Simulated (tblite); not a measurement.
## Geometry relaxation, with input and output: C4H12Si3 (part 1 of 2)

The run: geometry relaxation of C4H12Si3, SMILES [SiH3]C#C[SiH2]CC[SiH3]. Method and program: GFN2-xTB geometry optimisation, gas phase (tblite 0.8.0).

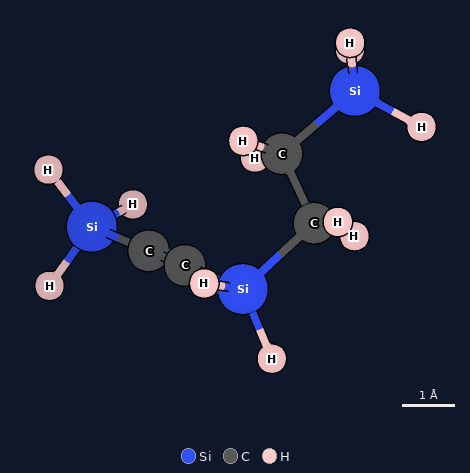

**Figure 1.** The structure as given in the input (ball-and-stick view, seen at a tilt). Bond lengths as drawn: C–C 1.19 to 1.52 Å, C–H 1.10 to 1.13 Å, C–Si 1.84 to 1.87 Å and H–Si 1.45 to 1.48 Å.

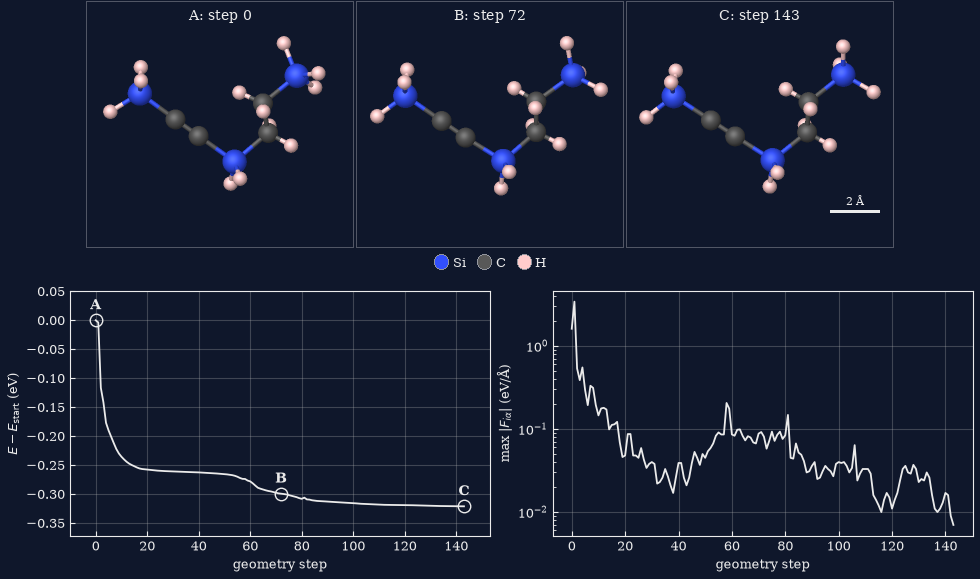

**Figure 2.** Frames of the relaxation (ball-and-stick view, seen at a tilt) above the curves, on which the letters mark them (steps are counted from 0).

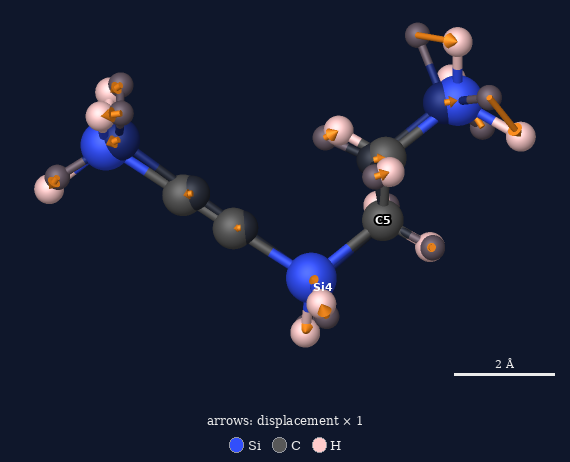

**Figure 3.** Start (faint) and end (solid) with the displacements as orange arrows, at true length (ball-and-stick view, seen at a tilt). The two geometries are laid on each other by the best rigid fit. After 143 geometry steps the energy has fallen by 0.321 eV. The largest force component goes from 1.6 to 0.007 eV/Å. H18 moves most after the best rigid fit: 1.42 Å. Largest moves by element: H 1.42 Å, Si 0.33 Å, C 0.24 Å. Among the contacts that change: C6–Si7 1.859 → 1.901 Å, C6–H16 1.129 → 1.092 Å, Si4–C5 1.873 → 1.905 Å, C5–H13 1.125 → 1.092 Å. Among the angles that change: C5–C6–Si7 105.9° → 112.7°, Si4–C5–C6 107.9° → 112.8°, H13–C5–H14 109.6° → 106.2°. (Atoms are counted from 1 in the order of the input.)

The input that produced these results follows, with the program's output.

### Input file
```
{"job": {"kind": "relax", "xc": "GFN2-xTB", "basis": "xTB"}, "charge": 0, "multiplicity": 1}
Si     3.812000    -1.017400    -0.161100
C      2.389500     0.140600    -0.325500
C      1.465200     0.888000    -0.404600
Si     0.024000     2.034000    -0.575100
C     -1.476700     0.913500    -0.578900
C     -1.231900    -0.199700     0.426700
Si    -2.745900    -1.277800     0.371200
H      3.901200    -1.340400     1.270500
H      3.583800    -2.228300    -0.955000
H      5.048600    -0.396800    -0.647600
H     -0.004900     2.924300     0.581500
H      0.103700     2.762800    -1.852500
H     -2.354700     1.547600    -0.275100
H     -1.668700     0.462500    -1.581600
H     -0.316300    -0.750700     0.154400
H     -1.093000     0.285000     1.437200
H     -2.327400    -2.689800     0.267000
H     -3.504700    -1.152300     1.602500
H     -3.613800    -0.895900    -0.746400
```

The first line tells a small driver script what to run in tblite; the rest is the geometry in Å.

Launched with:
```bash
OMP_NUM_THREADS=1 python <driver script> task.json out
```

### What the program printed
```
step      E/eV     max force
  0    -538.21731    2.091
  1    -538.22109    4.241
  2    -538.33401    0.771
  3    -538.35899    0.468
  4    -538.39415    0.682
  5    -538.40741    0.327
  6    -538.41833    0.234
  7    -538.42911    0.384
  8    -538.43943    0.421
  9    -538.44718    0.243
 10    -538.45278    0.150
 11    -538.45741    0.218
 12    -538.46147    0.203
 13    -538.46471    0.185
 14    -538.46711    0.120
 15    -538.46916    0.144
 16    -538.47129    0.152
 17    -538.47303    0.133
 18    -538.47399    0.071
 19    -538.47448    0.049
 20    -538.47490    0.057
 21    -538.47540    0.095
 22    -538.47593    0.093
 23    -538.47641    0.052
 24    -538.47678    0.051
 25    -538.47710    0.045
 26    -538.47738    0.060
 27    -538.47760    0.046
 28    -538.47779    0.036
 29    -538.47799    0.040
 30    -538.47823    0.041
 31    -538.47844    0.039
 32    -538.47860    0.034
 33    -538.47872    0.025
 34    -538.47885    0.026
 35    -538.47902    0.034
 36    -538.47921    0.031
 37    -538.47936    0.025
 38    -538.47947    0.023
 39    -538.47961    0.036
 40    -538.47982    0.049
 41    -538.48007    0.047
 42    -538.48029    0.031
 43    -538.48046    0.028
 44    -538.48063    0.035
 45    -538.48089    0.050
 46    -538.48128    0.058
 47    -538.48172    0.047
 48    -538.48209    0.042
 49    -538.48243    0.059
 50    -538.48283    0.061
 51    -538.48326    0.058
 52    -538.48382    0.063
 53    -538.48456    0.076
 54    -538.48564    0.104
 55    -538.48725    0.124
 56    -538.48942    0.126
 57    -538.49098    0.111
 58    -538.49117    0.220
 59    -538.49391    0.189
 60    -538.49534    0.090
 61    -538.49870    0.097
 62    -538.50267    0.103
 63    -538.50636    0.103
 64    -538.50802    0.107
 65    -538.50937    0.098
 66    -538.51071    0.092
 67    -538.51184    0.089
 68    -538.51263    0.077
 69    -538.51381    0.079
 70    -538.51502    0.090
 71    -538.51598    0.095
 72    -538.51652    0.091
 73    -538.51711    0.078
 74    -538.51783    0.097
 75    -538.51895    0.108
 76    -538.52008    0.074
 77    -538.52132    0.085
 78    -538.52250    0.105
 79    -538.52420    0.116
 80    -538.52543    0.102
 81    -538.52338    0.170
 82    -538.52643    0.048
 83    -538.52676    0.046
 84    -538.52792    0.078
 85    -538.52849    0.053
 86    -538.52908    0.055
 87    -538.52940    0.049
 88    -538.52968    0.039
 89    -538.52986    0.032
 90    -538.53011    0.043
 91    -538.53039    0.049
 92    -538.53075    0.035
 93    -538.53106    0.031
 94    -538.53131    0.037
 95    -538.53157    0.044
 96    -538.53185    0.041
 97    -538.53209    0.035
 98    -538.53228    0.034
 99    -538.53250    0.040
100    -538.53280    0.046
101    -538.53320    0.053
102    -538.53361    0.049
103    -538.53397    0.040
104    -538.53419    0.039
105    -538.53433    0.045
106    -538.53448    0.082
107    -538.53466    0.031
108    -538.53489    0.034
109    -538.53510    0.033
110    -538.53532    0.035
111    -538.53556    0.037
112    -538.53576    0.035
113    -538.53590    0.022
114    -538.53596    0.015
115    -538.53599    0.014
116    -538.53603    0.016
117    -538.53609    0.020
118    -538.53618    0.021
119    -538.53625    0.015
120    -538.53630    0.014
121    -538.53633    0.016
122    -538.53639    0.020
123    -538.53649    0.026
124    -538.53663    0.033
125    -538.53677    0.036
126    -538.53688    0.032
127    -538.53699    0.031
128    -538.53711    0.040
129    -538.53726    0.037
130    -538.53740    0.029
131    -538.53752    0.031
132    -538.53764    0.024
133    -538.53776    0.031
134    -538.53786    0.030
135    -538.53794    0.019
136    -538.53799    0.015
137    -538.53803    0.014
138    -538.53806    0.012
139    -538.53812    0.018
140    -538.53819    0.024
141    -538.53826    0.021
142    -538.53832    0.011
143    -538.53835    0.008
```

### Trajectory as extended XYZ (Å, eV, eV/Å), 25 of the 144 frames kept, from step=0 to step=143
```
19
Properties=species:S:1:pos:R:3:forces:R:3 step=0 energy=-538.21731
Si    3.8120   -1.0174   -0.1611    0.2160  -0.2010   0.1180
C     2.3895    0.1406   -0.3255    1.6140  -1.2520   0.0700
C     1.4652    0.8880   -0.4046   -1.4780   1.4590  -0.2450
Si    0.0240    2.0340   -0.5751    0.4850   0.4000  -0.4550
C    -1.4767    0.9135   -0.5789   -0.4620   0.4790  -0.4150
C    -1.2319   -0.1997    0.4267    0.2330   0.6080   0.7420
Si   -2.7459   -1.2778    0.3712   -0.5220  -1.1330   0.2130
H     3.9012   -1.3404    1.2705    0.0450  -0.0140  -0.0730
H     3.5838   -2.2283   -0.9550   -0.0990  -0.0080   0.0110
H     5.0486   -0.3968   -0.6476   -0.0500   0.0870   0.0450
H    -0.0049    2.9243    0.5815    0.0200   0.1150   0.1060
H     0.1037    2.7628   -1.8525    0.0760   0.0440   0.1050
H    -2.3547    1.5476   -0.2751    0.4850  -0.8270  -0.4120
H    -1.6687    0.4625   -1.5816    0.0010   0.5110   0.6680
H    -0.3163   -0.7507    0.1544   -0.3280   0.2950   0.2830
H    -1.0930    0.2850    1.4372    0.0800  -0.6870  -0.8850
H    -2.3274   -2.6898    0.2670   -0.1180   0.1430  -0.0940
H    -3.5047   -1.1523    1.6025   -0.2100   0.0770   0.2200
H    -3.6138   -0.8959   -0.7464    0.0100  -0.0960  -0.0010
19
Properties=species:S:1:pos:R:3:forces:R:3 step=6 energy=-538.41833
Si    3.8297   -1.0363   -0.1543   -0.0090  -0.0020   0.0000
C     2.4119    0.1340   -0.3356   -0.0480   0.1060  -0.0400
C     1.4935    0.9201   -0.4278    0.1930   0.0510  -0.0870
Si    0.0586    2.0772   -0.5989   -0.0080  -0.0240  -0.0190
C    -1.4572    0.9441   -0.5765   -0.1780  -0.0180  -0.0260
C    -1.2711   -0.1896    0.4233    0.1030  -0.0090   0.1240
Si   -2.7807   -1.3364    0.4038    0.0060  -0.0330   0.0530
H     3.9144   -1.3503    1.2748    0.0580  -0.0460  -0.0090
H     3.5683   -2.2365   -0.9546   -0.0270  -0.0060   0.0270
H     5.0483   -0.3814   -0.6407   -0.0150   0.0120   0.0360
H     0.0030    2.9423    0.5859    0.0790   0.0800  -0.0370
H     0.1234    2.7980   -1.8728    0.0760   0.0930   0.0200
H    -2.3585    1.4935   -0.3102   -0.0520   0.1840   0.0400
H    -1.6693    0.5116   -1.5527    0.1560   0.0320  -0.1720
H    -0.3528   -0.7213    0.1837    0.0250  -0.1940  -0.1280
H    -1.0820    0.2365    1.4083   -0.1580   0.0080   0.1360
H    -2.3358   -2.7222    0.2498   -0.0870  -0.0220   0.0160
H    -3.5429   -1.1487    1.6385   -0.0640  -0.0640   0.0170
H    -3.6107   -0.9251   -0.7363   -0.0510  -0.1470   0.0490
19
Properties=species:S:1:pos:R:3:forces:R:3 step=12 energy=-538.46147
Si    3.8304   -1.0390   -0.1508   -0.0860   0.0950  -0.0350
C     2.4287    0.1559   -0.3528    0.1620  -0.0880   0.0180
C     1.5416    0.9712   -0.4726   -0.1740   0.0950  -0.0240
Si    0.0634    2.0878   -0.6093    0.1800  -0.0020   0.0930
C    -1.4615    0.9535   -0.5722    0.0390  -0.0120  -0.0070
C    -1.2860   -0.1953    0.4258   -0.0290  -0.0130   0.0420
Si   -2.7906   -1.3593    0.4312   -0.0960   0.0560  -0.0580
H     3.9406   -1.3720    1.2713    0.0000  -0.0160   0.0160
H     3.5515   -2.2408   -0.9436   -0.0100   0.0170   0.0090
H     5.0451   -0.3727   -0.6251    0.0330  -0.0140  -0.0070
H     0.0397    2.9733    0.5630    0.0380   0.0270  -0.0080
H     0.1576    2.8415   -1.8627   -0.0230   0.0340  -0.0200
H    -2.3628    1.5187   -0.3205    0.0660  -0.0030  -0.0180
H    -1.6254    0.5433   -1.5711   -0.0350  -0.0470   0.0290
H    -0.3807   -0.7522    0.1680   -0.0460   0.0560   0.0370
H    -1.1206    0.2157    1.4277    0.0180  -0.0290  -0.1240
H    -2.3717   -2.7479    0.2577    0.0090  -0.0630   0.0800
H    -3.5767   -1.1771    1.6554    0.0310  -0.0520  -0.0090
H    -3.6323   -0.9953   -0.7117   -0.0770  -0.0410  -0.0130
19
Properties=species:S:1:pos:R:3:forces:R:3 step=18 energy=-538.47399
Si    3.8297   -1.0287   -0.1514    0.0620  -0.0320   0.0050
C     2.4465    0.1756   -0.3588    0.0070   0.0030   0.0080
C     1.5513    0.9809   -0.4890    0.0010  -0.0020   0.0340
Si    0.0835    2.0996   -0.6026   -0.0690   0.0020  -0.0160
C    -1.4458    0.9560   -0.5753    0.0120   0.0060   0.0040
C    -1.3031   -0.1999    0.4201   -0.0050   0.0080  -0.0290
Si   -2.8139   -1.3671    0.4220    0.0210   0.0130   0.0040
H     3.9469   -1.3813    1.2659   -0.0190   0.0180   0.0230
H     3.5397   -2.2311   -0.9364   -0.0170   0.0000  -0.0300
H     5.0532   -0.3771   -0.6214    0.0420  -0.0050  -0.0170
H     0.0722    2.9998    0.5597    0.0180  -0.0250   0.0000
H     0.1609    2.8644   -1.8538   -0.0250  -0.0010   0.0070
H    -2.3379    1.5366   -0.3290    0.0080  -0.0060  -0.0220
H    -1.6145    0.5392   -1.5711    0.0080   0.0390   0.0020
H    -0.3994   -0.7599    0.1693   -0.0140  -0.0190   0.0080
H    -1.1331    0.2083    1.4188   -0.0270  -0.0160   0.0020
H    -2.3870   -2.7630    0.2955    0.0100   0.0160   0.0160
H    -3.5805   -1.2067    1.6607   -0.0050   0.0140  -0.0080
H    -3.6784   -1.0361   -0.7152   -0.0090  -0.0160   0.0120
19
Properties=species:S:1:pos:R:3:forces:R:3 step=24 energy=-538.47678
Si    3.8418   -1.0282   -0.1528    0.0030   0.0010   0.0020
C     2.4575    0.1806   -0.3558    0.0000   0.0180   0.0030
C     1.5541    0.9790   -0.4779    0.0360  -0.0180  -0.0040
Si    0.0858    2.0990   -0.6022   -0.0050  -0.0090  -0.0010
C    -1.4430    0.9579   -0.5779   -0.0020   0.0060  -0.0100
C    -1.3091   -0.2012    0.4140   -0.0120   0.0020  -0.0130
Si   -2.8184   -1.3665    0.4203   -0.0100  -0.0260   0.0100
H     3.9411   -1.3748    1.2708    0.0060   0.0160  -0.0480
H     3.5318   -2.2244   -0.9456    0.0160   0.0380   0.0140
H     5.0724   -0.3846   -0.6268   -0.0220  -0.0390   0.0170
H     0.0864    2.9959    0.5615    0.0010  -0.0080   0.0140
H     0.1485    2.8704   -1.8517   -0.0030  -0.0220   0.0230
H    -2.3345    1.5410   -0.3374   -0.0080   0.0000   0.0100
H    -1.6093    0.5504   -1.5773    0.0080  -0.0090  -0.0130
H    -0.4074   -0.7678    0.1715    0.0020   0.0090  -0.0160
H    -1.1467    0.2014    1.4156   -0.0010   0.0190   0.0110
H    -2.3839   -2.7609    0.3122    0.0100   0.0000  -0.0010
H    -3.5832   -1.2054    1.6590   -0.0160   0.0280   0.0120
H    -3.6938   -1.0525   -0.7119   -0.0020  -0.0040  -0.0110
19
Properties=species:S:1:pos:R:3:forces:R:3 step=30 energy=-538.47823
Si    3.8480   -1.0254   -0.1549   -0.0210   0.0200  -0.0060
C     2.4685    0.1881   -0.3532    0.0010   0.0140  -0.0100
C     1.5598    0.9801   -0.4753   -0.0070   0.0050  -0.0100
Si    0.0856    2.0938   -0.5968    0.0400   0.0040   0.0090
C    -1.4448    0.9580   -0.5815   -0.0150  -0.0020  -0.0010
C    -1.3167   -0.2012    0.4095   -0.0010  -0.0100   0.0150
Si   -2.8248   -1.3694    0.4231   -0.0090  -0.0040  -0.0010
H     3.9419   -1.3675    1.2659    0.0130  -0.0130   0.0240
H     3.5317   -2.2136   -0.9509   -0.0030  -0.0220  -0.0120
H     5.0845   -0.4006   -0.6264    0.0320   0.0090  -0.0070
H     0.0943    2.9878    0.5688   -0.0110  -0.0050   0.0200
H     0.1417    2.8659   -1.8441    0.0080   0.0000  -0.0020
H    -2.3350    1.5423   -0.3412   -0.0220   0.0060  -0.0090
H    -1.6047    0.5540   -1.5834   -0.0140  -0.0150  -0.0030
H    -0.4144   -0.7668    0.1671    0.0020  -0.0050  -0.0010
H    -1.1555    0.2031    1.4114    0.0060   0.0050  -0.0030
H    -2.3779   -2.7617    0.3218   -0.0140   0.0180   0.0120
H    -3.5913   -1.1923    1.6608    0.0040   0.0060  -0.0190
H    -3.7010   -1.0654   -0.7127    0.0110  -0.0110   0.0040
19
Properties=species:S:1:pos:R:3:forces:R:3 step=36 energy=-538.47921
Si    3.8539   -1.0215   -0.1578    0.0130  -0.0040  -0.0050
C     2.4801    0.1988   -0.3575    0.0130  -0.0140  -0.0040
C     1.5643    0.9826   -0.4789   -0.0110   0.0060   0.0050
Si    0.0867    2.0924   -0.5900   -0.0260  -0.0160   0.0000
C    -1.4495    0.9587   -0.5844    0.0040  -0.0090   0.0020
C    -1.3221   -0.2005    0.4081    0.0070   0.0140   0.0030
Si   -2.8296   -1.3687    0.4246    0.0070   0.0240  -0.0020
H     3.9492   -1.3672    1.2641    0.0000  -0.0010  -0.0090
H     3.5316   -2.2092   -0.9557   -0.0010   0.0060   0.0070
H     5.1008   -0.4112   -0.6263   -0.0050   0.0070  -0.0010
H     0.0935    2.9774    0.5844   -0.0110  -0.0190  -0.0110
H     0.1434    2.8635   -1.8376    0.0090   0.0200   0.0020
H    -2.3425    1.5433   -0.3497    0.0200  -0.0100   0.0000
H    -1.6077    0.5502   -1.5853    0.0090   0.0110   0.0040
H    -0.4208   -0.7680    0.1641   -0.0080   0.0110   0.0050
H    -1.1585    0.2063    1.4087    0.0030  -0.0100  -0.0030
H    -2.3809   -2.7586    0.3366    0.0000  -0.0270   0.0150
H    -3.5992   -1.1785    1.6559   -0.0180   0.0070   0.0130
H    -3.7024   -1.0806   -0.7158   -0.0030   0.0030  -0.0220
19
Properties=species:S:1:pos:R:3:forces:R:3 step=42 energy=-538.48029
Si    3.8648   -1.0160   -0.1639    0.0060  -0.0090   0.0020
C     2.4933    0.2071   -0.3668   -0.0160  -0.0010   0.0120
C     1.5675    0.9810   -0.4781    0.0150  -0.0170  -0.0080
Si    0.0847    2.0847   -0.5881    0.0070   0.0180  -0.0020
C    -1.4525    0.9564   -0.5878    0.0080   0.0000  -0.0030
C    -1.3266   -0.1982    0.4091   -0.0080  -0.0230  -0.0160
Si   -2.8365   -1.3639    0.4262   -0.0100  -0.0220   0.0090
H     3.9579   -1.3684    1.2566   -0.0030   0.0110  -0.0050
H     3.5312   -2.2029   -0.9578    0.0070   0.0030  -0.0080
H     5.1179   -0.4150   -0.6282   -0.0140   0.0090  -0.0060
H     0.0809    2.9521    0.5973    0.0000   0.0120   0.0130
H     0.1514    2.8735   -1.8248   -0.0010   0.0040   0.0090
H    -2.3456    1.5413   -0.3578    0.0040   0.0110   0.0070
H    -1.6074    0.5481   -1.5887    0.0020  -0.0180  -0.0020
H    -0.4270   -0.7665    0.1639    0.0110  -0.0190   0.0010
H    -1.1583    0.2074    1.4094   -0.0150   0.0070  -0.0110
H    -2.3899   -2.7590    0.3668   -0.0100   0.0230   0.0130
H    -3.6168   -1.1571    1.6504   -0.0050   0.0110  -0.0210
H    -3.6987   -1.0952   -0.7299    0.0260   0.0010   0.0170
19
Properties=species:S:1:pos:R:3:forces:R:3 step=48 energy=-538.48209
Si    3.8851   -1.0089   -0.1770   -0.0310   0.0110   0.0000
C     2.5124    0.2147   -0.3729   -0.0200  -0.0090   0.0020
C     1.5746    0.9741   -0.4834   -0.0100   0.0230   0.0020
Si    0.0872    2.0755   -0.5794    0.0180  -0.0020   0.0140
C    -1.4516    0.9477   -0.5978    0.0140   0.0010  -0.0110
C    -1.3361   -0.2053    0.4020    0.0180   0.0200   0.0210
Si   -2.8521   -1.3604    0.4346    0.0060   0.0070  -0.0080
H     3.9727   -1.3612    1.2426    0.0100   0.0000   0.0170
H     3.5370   -2.1901   -0.9716    0.0210  -0.0130  -0.0180
H     5.1406   -0.4131   -0.6394   -0.0110   0.0110  -0.0120
H     0.0602    2.9131    0.6287    0.0230   0.0070  -0.0050
H     0.1647    2.8994   -1.7934   -0.0130  -0.0200   0.0190
H    -2.3398    1.5419   -0.3695   -0.0020  -0.0300  -0.0220
H    -1.6031    0.5343   -1.5967   -0.0080   0.0190  -0.0200
H    -0.4367   -0.7784    0.1654   -0.0100  -0.0120   0.0030
H    -1.1728    0.2102    1.3982    0.0190  -0.0070   0.0370
H    -2.4125   -2.7563    0.4394    0.0000  -0.0200   0.0130
H    -3.6619   -1.1049    1.6289   -0.0080   0.0200  -0.0050
H    -3.6778   -1.1231   -0.7510   -0.0170  -0.0050  -0.0250
19
Properties=species:S:1:pos:R:3:forces:R:3 step=54 energy=-538.48564
Si    3.8985   -1.0013   -0.1935    0.0140  -0.0100  -0.0140
C     2.5164    0.2117   -0.3782    0.0310  -0.0370  -0.0040
C     1.5821    0.9745   -0.4877   -0.0190   0.0100   0.0250
Si    0.0906    2.0666   -0.5584   -0.0440  -0.0190   0.0200
C    -1.4421    0.9318   -0.6124   -0.0410  -0.0120   0.0460
C    -1.3409   -0.2126    0.4032   -0.0080  -0.0080  -0.0180
Si   -2.8711   -1.3521    0.4394   -0.0050   0.0320  -0.0010
H     3.9988   -1.3486    1.2279    0.0030  -0.0110  -0.0180
H     3.5667   -2.1806   -1.0007    0.0100   0.0010   0.0220
H     5.1469   -0.3954   -0.6649   -0.0180   0.0150   0.0010
H     0.0481    2.8701    0.6716    0.0240   0.0100   0.0090
H     0.1742    2.9254   -1.7420   -0.0180   0.0240  -0.0530
H    -2.3337    1.5251   -0.3978   -0.0180   0.0060   0.0160
H    -1.5940    0.5221   -1.6147    0.0830  -0.0170   0.0600
H    -0.4510   -0.8048    0.1743   -0.0060   0.0370   0.0080
H    -1.1760    0.2092    1.3998    0.0080  -0.0310  -0.0770
H    -2.4505   -2.7523    0.5500   -0.0160   0.0350  -0.0030
H    -3.7266   -1.0160    1.5829    0.0080   0.0110  -0.0260
H    -3.6463   -1.1635   -0.7909    0.0120  -0.0360   0.0070
```

The GFN2-xTB geometry optimisation behind this (19 atoms in its input) took 2 s on one thread of Arm Neoverse N1, with a peak memory of 0.18 GiB. The host was shared, so the time is rough.
